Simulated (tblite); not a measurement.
# GeH₄O₄: geometry relaxation

The run: geometry relaxation of GeH₄O₄. Method and program: GFN2-xTB geometry optimisation, gas phase (tblite 0.8.0).

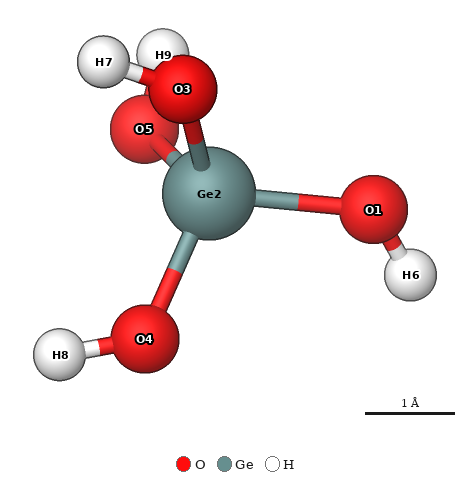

*The starting structure (ball-and-stick view, seen at a tilt; atoms are numbered from 1 in the order of the input). Sticks mark near contacts.*

Bond lengths as drawn: Ge–O 1.83 to 1.88 Å and H–O 0.94 to 0.99 Å.

Results in brief:

- outcome: converged
- total energy: −553.2591 eV
- hardware: 1 CPU thread, shared host
- wall time: 1.6 s
- peak memory: 0.18 GiB

Input:
```
{"job": {"kind": "relax", "xc": "GFN2-xTB", "basis": "xTB"}, "charge": 0, "multiplicity": 1}
O      0.992791    -0.901941    -2.009195
Ge    -0.180293    -0.840998    -0.544220
O     -0.055614     0.868224     0.226977
O      0.305990    -2.121692     0.669731
O     -1.915382    -1.115113    -1.149958
H      1.359647    -1.695096    -2.365417
H     -0.629208     1.169116     0.969735
H     -0.184724    -2.322819     1.502048
H     -2.388454    -0.578747    -1.769664
```

The first line tells a small driver script what to run in tblite; the rest is the geometry in Å.

Run as:
```bash
OMP_NUM_THREADS=1 python <driver script> task.json out
```

Log:
```
step      E/eV     max force
  0    -552.23015    2.453
  1    -552.39098    1.269
  2    -552.62283    1.847
  3    -552.87143    2.445
  4    -552.97418    1.008
  5    -553.02012    0.710
  6    -553.04394    0.677
  7    -553.09789    0.530
  8    -553.10790    0.355
  9    -553.11262    0.154
 10    -553.11408    0.154
 11    -553.11698    0.185
 12    -553.11980    0.214
 13    -553.12264    0.169
 14    -553.12442    0.134
 15    -553.12596    0.138
 16    -553.12806    0.223
 17    -553.13096    0.249
 18    -553.13364    0.155
 19    -553.13529    0.103
 20    -553.13649    0.116
 21    -553.13827    0.227
 22    -553.14128    0.314
 23    -553.14488    0.283
 24    -553.14761    0.124
 25    -553.14836    0.192
 26    -553.14874    0.241
 27    -553.15016    0.123
 28    -553.15160    0.111
 29    -553.15518    0.276
 30    -553.15929    0.261
 31    -553.16641    0.362
 32    -553.16796    0.340
 33    -553.17336    0.357
 34    -553.17492    0.206
 35    -553.17646    0.109
 36    -553.17930    0.310
 37    -553.18089    0.176
 38    -553.18243    0.143
 39    -553.18327    0.099
 40    -553.18480    0.185
 41    -553.18805    0.268
 42    -553.19282    0.261
 43    -553.19464    0.495
 44    -553.14536    1.907
 45    -553.19850    0.120
 46    -553.19971    0.113
 47    -553.20404    0.214
 48    -553.20612    0.209
 49    -553.21768    0.652
 50    -553.21391    0.659
 51    -553.22530    0.135
 52    -553.22741    0.393
 53    -553.22964    0.275
 54    -553.23146    0.168
 55    -553.23241    0.112
 56    -553.23490    0.178
 57    -553.23912    0.198
 58    -553.23978    0.429
 59    -553.24292    0.174
 60    -553.24400    0.108
 61    -553.24502    0.128
 62    -553.24633    0.131
 63    -553.24781    0.106
 64    -553.24907    0.066
 65    -553.24990    0.056
 66    -553.25043    0.094
 67    -553.25075    0.119
 68    -553.25114    0.079
 69    -553.25158    0.137
 70    -553.25231    0.127
 71    -553.25337    0.066
 72    -553.25414    0.060
 73    -553.25472    0.061
 74    -553.25503    0.100
 75    -553.25545    0.117
 76    -553.25609    0.086
 77    -553.25688    0.097
 78    -553.25727    0.081
 79    -553.25773    0.101
 80    -553.25795    0.066
 81    -553.25815    0.040
 82    -553.25837    0.023
 83    -553.25849    0.033
 84    -553.25864    0.030
 85    -553.25873    0.031
 86    -553.25881    0.034
 87    -553.25887    0.031
 88    -553.25893    0.026
 89    -553.25896    0.013
 90    -553.25898    0.016
 91    -553.25900    0.017
 92    -553.25902    0.022
 93    -553.25904    0.021
 94    -553.25906    0.016
 95    -553.25908    0.011
 96    -553.25909    0.006
```

Trajectory as extended XYZ (Å, eV, eV/Å), 25 frames, from step=0 to step=96:
```
9
Properties=species:S:1:pos:R:3:forces:R:3 step=0 energy=-552.23015
O     0.9928   -0.9019   -2.0092   -1.4240   1.1100   1.6610
Ge   -0.1803   -0.8410   -0.5442    0.0690   0.3000  -0.2790
O    -0.0556    0.8682    0.2270   -0.4260  -0.9740  -0.1030
O     0.3060   -2.1217    0.6697   -0.7290   0.5200  -0.0770
O    -1.9154   -1.1151   -1.1500    1.3230  -0.4980   1.0960
H     1.3596   -1.6951   -2.3654   -0.0320  -0.6830   0.2400
H    -0.6292    1.1691    0.9697    0.5470  -0.7980  -0.9980
H    -0.1847   -2.3228    1.5020    0.3850   0.5520  -1.2820
H    -2.3885   -0.5787   -1.7697    0.2870   0.4720  -0.2600
9
Properties=species:S:1:pos:R:3:forces:R:3 step=4 energy=-552.97418
O     0.8818   -0.8723   -1.8665    0.4030  -0.1530  -0.3860
Ge   -0.1872   -0.8175   -0.5481   -0.2650  -0.3340   0.2020
O    -0.0692    0.7348    0.1642    0.5100   0.1640  -0.5150
O     0.2568   -2.0379    0.5834    0.3750  -0.0510  -0.5150
O    -1.8090   -1.1193   -1.0817   -0.4650   0.1080  -0.1820
H     1.2900   -1.6601   -2.2664   -0.5230   0.5370   0.6740
H    -0.5920    1.0732    0.8783   -0.2770  -0.1620   0.1690
H    -0.1781   -2.2598    1.3945   -0.3510   0.1270   0.1270
H    -2.2884   -0.5802   -1.7276    0.5930  -0.2360   0.4260
9
Properties=species:S:1:pos:R:3:forces:R:3 step=8 energy=-553.10790
O     0.8738   -0.8111   -1.8551   -0.0150   0.0120  -0.1670
Ge   -0.2082   -0.8373   -0.5465    0.2510   0.2490   0.0380
O    -0.0275    0.7491    0.1112   -0.1950  -0.0760   0.0670
O     0.2871   -2.0613    0.5426   -0.0150  -0.1360   0.1640
O    -1.8369   -1.1531   -1.0383   -0.0750  -0.0590   0.1530
H     1.2248   -1.6429   -2.1653    0.0210  -0.0520   0.0460
H    -0.5955    1.0044    0.8385    0.0520  -0.0020  -0.0830
H    -0.2120   -2.2136    1.3440   -0.0150   0.0000  -0.1330
H    -2.2008   -0.5733   -1.7010   -0.0080   0.0640  -0.0850
9
Properties=species:S:1:pos:R:3:forces:R:3 step=12 energy=-553.11980
O     0.8685   -0.8049   -1.8853   -0.0700  -0.0560   0.0090
Ge   -0.1840   -0.8269   -0.5437   -0.1190  -0.1450  -0.1030
O    -0.0436    0.7479    0.1087    0.0510   0.1350   0.0330
O     0.2971   -2.0735    0.5449    0.0150   0.0570  -0.0120
O    -1.8395   -1.1452   -1.0142    0.1300   0.0630   0.0860
H     1.2251   -1.6515   -2.1483    0.0470  -0.0100   0.0090
H    -0.6016    1.0052    0.8381   -0.0580   0.0110   0.0390
H    -0.2301   -2.2142    1.3290   -0.0310  -0.0240  -0.0800
H    -2.1872   -0.5759   -1.6991    0.0350  -0.0310   0.0190
9
Properties=species:S:1:pos:R:3:forces:R:3 step=16 energy=-553.12806
O     0.8460   -0.8165   -1.9111   -0.0150  -0.0660  -0.0180
Ge   -0.1767   -0.8267   -0.5497    0.0660   0.1690   0.1300
O    -0.0495    0.7622    0.1111    0.0520  -0.0370   0.0100
O     0.3095   -2.0684    0.5407    0.0240   0.0550  -0.0070
O    -1.8254   -1.1250   -0.9772   -0.1650  -0.0420  -0.0140
H     1.2380   -1.6605   -2.1301    0.0640   0.0140  -0.0010
H    -0.6174    1.0050    0.8410    0.0070  -0.0340  -0.0490
H    -0.2550   -2.2212    1.2956   -0.0160  -0.0510  -0.0380
H    -2.1647   -0.5879   -1.6903   -0.0180  -0.0090  -0.0130
9
Properties=species:S:1:pos:R:3:forces:R:3 step=20 energy=-553.13649
O     0.8115   -0.8484   -1.9374   -0.0020   0.0650  -0.0160
Ge   -0.1684   -0.8023   -0.5413   -0.0390  -0.0840  -0.0710
O    -0.0355    0.7827    0.1223    0.0500  -0.0380  -0.0080
O     0.3286   -2.0441    0.5405    0.0210   0.0350   0.0560
O    -1.8366   -1.1074   -0.9353    0.0180   0.0600   0.0110
H     1.2740   -1.6672   -2.1127    0.0010   0.0380   0.0820
H    -0.6359    0.9995    0.8346    0.0250   0.0220  -0.0400
H    -0.2838   -2.2467    1.2445    0.0000  -0.0740   0.0030
H    -2.1490   -0.6051   -1.6851   -0.0730  -0.0240  -0.0190
9
Properties=species:S:1:pos:R:3:forces:R:3 step=24 energy=-553.14761
O     0.7792   -0.8610   -1.9649   -0.0650   0.0100   0.0700
Ge   -0.1730   -0.7958   -0.5456   -0.0770  -0.0500  -0.0760
O     0.0067    0.7724    0.1298   -0.0210   0.0990  -0.0030
O     0.3498   -1.9972    0.5687   -0.0360  -0.1190   0.0100
O    -1.8591   -1.0681   -0.9005    0.0710  -0.0010   0.0500
H     1.3151   -1.6464   -2.0607    0.0610   0.0180   0.0160
H    -0.6351    1.0027    0.8008    0.0500   0.0690  -0.0170
H    -0.3028   -2.3112    1.1927    0.0250  -0.0100  -0.0430
H    -2.1761   -0.6346   -1.6903   -0.0080  -0.0150  -0.0090
9
Properties=species:S:1:pos:R:3:forces:R:3 step=28 energy=-553.15160
O     0.7618   -0.8734   -1.9717    0.0130  -0.0530   0.0110
Ge   -0.1761   -0.7930   -0.5463    0.0080   0.0080   0.0530
O     0.0153    0.7797    0.1296   -0.0230   0.0090  -0.0490
O     0.3538   -1.9930    0.5716   -0.0670  -0.0850  -0.0250
O    -1.8613   -1.0540   -0.8825   -0.0300  -0.0010  -0.0160
H     1.3351   -1.6368   -2.0434    0.0110   0.0920   0.0280
H    -0.6341    1.0117    0.7925    0.0490   0.0740  -0.0060
H    -0.3114   -2.3322    1.1684    0.0310  -0.0100  -0.0290
H    -2.1785   -0.6481   -1.6880    0.0080  -0.0340   0.0340
9
Properties=species:S:1:pos:R:3:forces:R:3 step=32 energy=-553.16796
O     0.6991   -0.9204   -1.9583   -0.2370   0.2080  -0.1280
Ge   -0.2017   -0.7934   -0.5162   -0.0910  -0.0330  -0.1590
O     0.0500    0.8046    0.0759   -0.0260  -0.0630   0.1300
O     0.3341   -2.0423    0.5471    0.1590   0.2310  -0.1100
O    -1.8972   -1.0157   -0.8250    0.0440  -0.0800   0.1940
H     1.4327   -1.5213   -1.9428    0.2840  -0.1700   0.0350
H    -0.5655    1.1216    0.7368    0.0660  -0.0040  -0.0480
H    -0.3309   -2.4518    1.0852   -0.2200  -0.1390   0.1850
H    -2.2159   -0.7205   -1.6728    0.0210   0.0520  -0.1010
9
Properties=species:S:1:pos:R:3:forces:R:3 step=36 energy=-553.17930
O     0.6769   -0.9396   -1.9747    0.2120  -0.2250  -0.0260
Ge   -0.2193   -0.7940   -0.5259    0.0250  -0.0140   0.0140
O     0.0810    0.7903    0.0765   -0.0430   0.0120   0.0840
O     0.3271   -2.0183    0.5640   -0.0320   0.0510   0.0090
O    -1.9179   -0.9927   -0.7977   -0.0320  -0.0380  -0.0050
H     1.4715   -1.4766   -1.8968   -0.2080   0.2180  -0.0420
H    -0.5440    1.1483    0.7066    0.0680  -0.0410  -0.0390
H    -0.3379   -2.5066    1.0446   -0.0250   0.0340  -0.0100
H    -2.2326   -0.7499   -1.6665    0.0350   0.0030   0.0140
9
Properties=species:S:1:pos:R:3:forces:R:3 step=40 energy=-553.18480
O     0.6568   -0.9821   -1.9821   -0.0150  -0.0460   0.0030
Ge   -0.2325   -0.7943   -0.5271    0.0050  -0.0080   0.0080
O     0.1049    0.7826    0.0779    0.0330  -0.0120  -0.0580
O     0.3075   -2.0017    0.5711    0.0110  -0.1000   0.1550
O    -1.9368   -0.9923   -0.7757    0.0670   0.0370  -0.1030
H     1.5045   -1.4145   -1.8730   -0.0710   0.1010  -0.0160
H    -0.5152    1.1769    0.6872   -0.0120  -0.0430   0.0280
H    -0.3492   -2.5412    1.0088    0.0050   0.0820  -0.0480
H    -2.2352   -0.7725   -1.6569   -0.0230  -0.0110   0.0310
9
Properties=species:S:1:pos:R:3:forces:R:3 step=44 energy=-553.14536
O     0.5618   -1.1495   -1.9880    1.8870   0.1570   0.2290
Ge   -0.2395   -0.8274   -0.5094    0.0040   0.0160   0.0840
O     0.1870    0.7501    0.0597   -0.1520   0.0930  -0.0530
O     0.2838   -1.9755    0.6755   -0.5400  -0.1270   0.0410
O    -1.9285   -1.0193   -0.7831   -0.1530   0.0020   0.2010
H     1.5541   -1.1404   -1.8658   -1.6430  -0.0280  -0.3540
H    -0.4134    1.1984    0.6601    0.1560  -0.2090  -0.1280
H    -0.4341   -2.5638    0.9323    0.3420   0.0810   0.0240
H    -2.2664   -0.8118   -1.6511    0.0990   0.0130  -0.0450
9
Properties=species:S:1:pos:R:3:forces:R:3 step=48 energy=-553.20612
O     0.5947   -1.0875   -1.9891    0.1920  -0.0280   0.0770
Ge   -0.2445   -0.8284   -0.5141    0.0460  -0.0060  -0.0380
O     0.1726    0.7453    0.0492   -0.0230   0.0550  -0.1100
O     0.2737   -1.9713    0.6714   -0.1020   0.0600  -0.0460
O    -1.9384   -1.0125   -0.7873   -0.0400  -0.0050   0.1160
H     1.5409   -1.1918   -1.8728   -0.1350   0.0480  -0.0940
H    -0.4229    1.1730    0.6596    0.0040  -0.0300   0.0600
H    -0.4071   -2.5672    0.9720   -0.0190  -0.1030   0.0620
H    -2.2642   -0.7986   -1.6588    0.0780   0.0090  -0.0270
9
Properties=species:S:1:pos:R:3:forces:R:3 step=52 energy=-553.22741
O     0.5902   -1.1402   -1.9841    0.3830  -0.0340   0.0440
Ge   -0.2415   -0.8562   -0.5095   -0.0260   0.0430  -0.0380
O     0.1801    0.7426   -0.0168   -0.1140   0.0570   0.0300
O     0.2015   -1.9407    0.7495    0.0570   0.0170   0.0230
O    -1.9349   -1.0439   -0.7887   -0.0080   0.0330  -0.0730
H     1.5486   -1.0439   -1.9525   -0.3920  -0.0120   0.0050
H    -0.3533    1.1196    0.6826    0.1080  -0.0340  -0.0240
H    -0.4524   -2.5838    1.0121   -0.0310  -0.0420  -0.0320
H    -2.2335   -0.7927   -1.6625    0.0240  -0.0270   0.0650
9
Properties=species:S:1:pos:R:3:forces:R:3 step=56 energy=-553.23490
O     0.5946   -1.1753   -1.9721    0.1680  -0.0400   0.0090
Ge   -0.2362   -0.8686   -0.5032   -0.0140  -0.0100  -0.0140
O     0.1576    0.7531   -0.0644   -0.0260  -0.0070   0.0690
O     0.1777   -1.9373    0.7866   -0.0910  -0.0120   0.0100
O    -1.9223   -1.0665   -0.7959   -0.0370  -0.0300   0.0100
H     1.5291   -0.9645   -1.9901   -0.1490  -0.0190   0.0350
H    -0.2947    1.0895    0.7074    0.0700   0.0200   0.0060
H    -0.4917   -2.5813    1.0242    0.1240   0.0960  -0.0850
H    -2.2093   -0.7881   -1.6626   -0.0450   0.0010  -0.0400
9
Properties=species:S:1:pos:R:3:forces:R:3 step=60 energy=-553.24400
O     0.6170   -1.2236   -1.9405   -0.0280  -0.0180  -0.0110
Ge   -0.2590   -0.8824   -0.5034    0.0470   0.0090  -0.0140
O     0.1458    0.7426   -0.0960    0.0300   0.0640  -0.0270
O     0.1487   -1.9143    0.8123   -0.1030  -0.0110   0.0310
O    -1.9398   -1.1074   -0.8202    0.0270   0.0150  -0.0350
H     1.5050   -0.8740   -1.9886   -0.0200  -0.0090   0.0390
H    -0.1841    1.0972    0.7263   -0.0050  -0.0480   0.0310
H    -0.5024   -2.5858    1.0157    0.0850   0.0210  -0.0290
H    -2.2263   -0.7914   -1.6755   -0.0330  -0.0230   0.0150
9
Properties=species:S:1:pos:R:3:forces:R:3 step=64 energy=-553.24907
O     0.6251   -1.2526   -1.9348   -0.0090  -0.0180   0.0030
Ge   -0.2615   -0.8811   -0.5122   -0.0260   0.0600   0.0120
O     0.1536    0.7455   -0.1090   -0.0480   0.0330   0.0280
O     0.1092   -1.8610    0.8494   -0.0190  -0.0450   0.0360
O    -1.9372   -1.1206   -0.8441    0.0040   0.0270  -0.0020
H     1.4861   -0.8443   -2.0005    0.0170  -0.0150   0.0090
H    -0.1367    1.0536    0.7486    0.0360  -0.0240  -0.0500
H    -0.4896   -2.5864    1.0198    0.0400   0.0010  -0.0420
H    -2.2443   -0.7921   -1.6871    0.0060  -0.0200   0.0060
9
Properties=species:S:1:pos:R:3:forces:R:3 step=68 energy=-553.25114
O     0.6324   -1.2697   -1.9200   -0.0250   0.0460   0.0410
Ge   -0.2727   -0.8695   -0.5122    0.0130  -0.0630   0.0090
O     0.1458    0.7592   -0.1259   -0.0180  -0.0120  -0.0090
O     0.0903   -1.8494    0.8548   -0.0180   0.0040   0.0410
O    -1.9441   -1.1171   -0.8463   -0.0290   0.0140   0.0110
H     1.4794   -0.8312   -1.9778    0.0210  -0.0380  -0.0310
H    -0.0895    1.0533    0.7514    0.0010   0.0110   0.0130
H    -0.4758   -2.6066    0.9981    0.0390   0.0360  -0.0590
H    -2.2612   -0.8081   -1.6921    0.0160   0.0010  -0.0170
9
Properties=species:S:1:pos:R:3:forces:R:3 step=72 energy=-553.25414
O     0.6280   -1.2731   -1.9126   -0.0320  -0.0040  -0.0320
Ge   -0.2738   -0.8603   -0.5090   -0.0410   0.0300   0.0200
O     0.1292    0.7707   -0.1257    0.0130   0.0140   0.0510
O     0.0837   -1.8291    0.8660   -0.0290  -0.0420   0.0310
O    -1.9513   -1.0903   -0.8344    0.0200  -0.0300  -0.0280
H     1.4907   -0.8687   -1.9832   -0.0060  -0.0150   0.0140
H    -0.0919    1.0487    0.7618    0.0110   0.0120  -0.0350
H    -0.4511   -2.6159    0.9644    0.0510   0.0270  -0.0140
H    -2.2587   -0.8209   -1.6973    0.0130   0.0080  -0.0080
9
Properties=species:S:1:pos:R:3:forces:R:3 step=76 energy=-553.25609
O     0.6170   -1.2804   -1.9061   -0.0850   0.0100   0.0040
Ge   -0.2881   -0.8397   -0.5077    0.0400  -0.0440  -0.0010
O     0.1327    0.7832   -0.1182    0.0100  -0.0090  -0.0680
O     0.0652   -1.8001    0.8770   -0.0080   0.0040   0.0000
O    -1.9607   -1.0756   -0.8403   -0.0100  -0.0190  -0.0030
H     1.4958   -0.9114   -1.9649    0.0100   0.0040   0.0160
H    -0.0815    1.0538    0.7709   -0.0120   0.0450   0.0660
H    -0.3998   -2.6328    0.9284    0.0140  -0.0110   0.0030
H    -2.2758   -0.8360   -1.7089    0.0400   0.0200  -0.0180
9
Properties=species:S:1:pos:R:3:forces:R:3 step=80 energy=-553.25795
O     0.5949   -1.2618   -1.9167    0.0210   0.0040   0.0040
Ge   -0.2888   -0.8364   -0.5027   -0.0430   0.0300   0.0120
O     0.1347    0.7862   -0.1111   -0.0190   0.0150   0.0480
O     0.0717   -1.8040    0.8738    0.0090  -0.0290   0.0090
O    -1.9643   -1.0652   -0.8335    0.0120  -0.0030  -0.0250
H     1.4987   -0.9511   -1.9449   -0.0370  -0.0110  -0.0050
H    -0.1055    1.0789    0.7673    0.0170  -0.0240  -0.0590
H    -0.3746   -2.6482    0.9098    0.0160   0.0060   0.0100
H    -2.2621   -0.8375   -1.7121    0.0250   0.0120   0.0060
9
Properties=species:S:1:pos:R:3:forces:R:3 step=84 energy=-553.25864
O     0.5855   -1.2599   -1.9129   -0.0210  -0.0150  -0.0060
Ge   -0.2940   -0.8338   -0.4965    0.0210  -0.0190  -0.0090
O     0.1298    0.7887   -0.1099   -0.0160   0.0070   0.0040
O     0.0766   -1.8046    0.8762   -0.0070  -0.0030   0.0020
O    -1.9636   -1.0723   -0.8399   -0.0130   0.0090   0.0040
H     1.4912   -0.9598   -1.9466    0.0180   0.0100   0.0010
H    -0.1056    1.0824    0.7679    0.0040   0.0030   0.0030
H    -0.3661   -2.6505    0.9099    0.0120   0.0000   0.0100
H    -2.2490   -0.8291   -1.7181    0.0010   0.0090  -0.0110
9
Properties=species:S:1:pos:R:3:forces:R:3 step=88 energy=-553.25893
O     0.5862   -1.2682   -1.9088    0.0250   0.0000  -0.0090
Ge   -0.2962   -0.8368   -0.4959   -0.0110   0.0020   0.0090
O     0.1204    0.7900   -0.1143   -0.0060  -0.0080   0.0040
O     0.0677   -1.7985    0.8853   -0.0010  -0.0060  -0.0060
O    -1.9648   -1.0768   -0.8471    0.0030   0.0110  -0.0030
H     1.4859   -0.9496   -1.9540   -0.0210  -0.0050   0.0070
H    -0.0878    1.0770    0.7728   -0.0010  -0.0060  -0.0080
H    -0.3608   -2.6519    0.9164    0.0110   0.0090   0.0040
H    -2.2459   -0.8243   -1.7244    0.0010   0.0030   0.0020
9
Properties=species:S:1:pos:R:3:forces:R:3 step=92 energy=-553.25902
O     0.5840   -1.2685   -1.9089   -0.0180  -0.0110   0.0060
Ge   -0.2990   -0.8357   -0.4956    0.0010  -0.0030  -0.0100
O     0.1168    0.7901   -0.1140    0.0060   0.0040  -0.0100
O     0.0660   -1.7947    0.8867    0.0080   0.0030  -0.0010
O    -1.9666   -1.0723   -0.8493   -0.0090   0.0010   0.0020
H     1.4855   -0.9570   -1.9506    0.0150   0.0080   0.0040
H    -0.0863    1.0762    0.7742   -0.0060  -0.0020   0.0090
H    -0.3496   -2.6542    0.9156    0.0010  -0.0030   0.0020
H    -2.2460   -0.8230   -1.7280    0.0020   0.0040  -0.0020
9
Properties=species:S:1:pos:R:3:forces:R:3 step=96 energy=-553.25909
O     0.5827   -1.2706   -1.9088    0.0010  -0.0030  -0.0020
Ge   -0.3006   -0.8352   -0.4970   -0.0030   0.0020   0.0040
O     0.1165    0.7905   -0.1142   -0.0010  -0.0030  -0.0010
O     0.0680   -1.7929    0.8855    0.0020   0.0050  -0.0010
O    -1.9695   -1.0684   -0.8497    0.0040   0.0000   0.0000
H     1.4853   -0.9605   -1.9466    0.0010   0.0010   0.0000
H    -0.0886    1.0733    0.7748   -0.0010   0.0010  -0.0010
H    -0.3433   -2.6543    0.9158   -0.0020  -0.0060   0.0000
H    -2.2458   -0.8209   -1.7299   -0.0010   0.0030   0.0010
```

Hardware used: one thread of Intel Xeon Platinum 8259CL. The machine was shared with other jobs.
